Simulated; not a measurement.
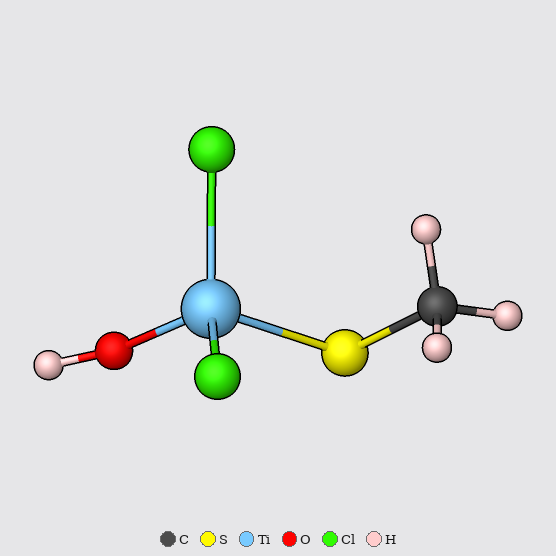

(Drawn from a calculation with the program.)

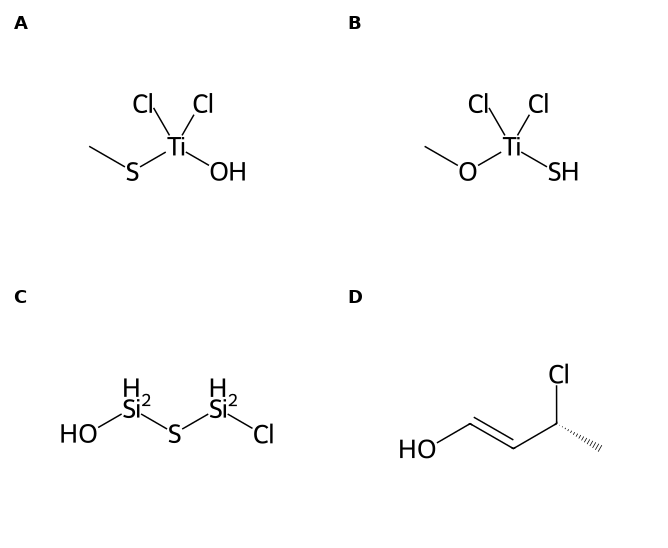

**The first picture shows one of the molecules drawn in the second. Which?**

A, `C[S][Ti]([OH])([Cl])[Cl]`.

Run times: 4 timed runs behind this took 21 s to 1.7 min of wall time each, on 2 threads of AMD EPYC 7R13, plus one NVIDIA H100 GPU for 3 of the runs. Shared hosts and GPUs; development build.
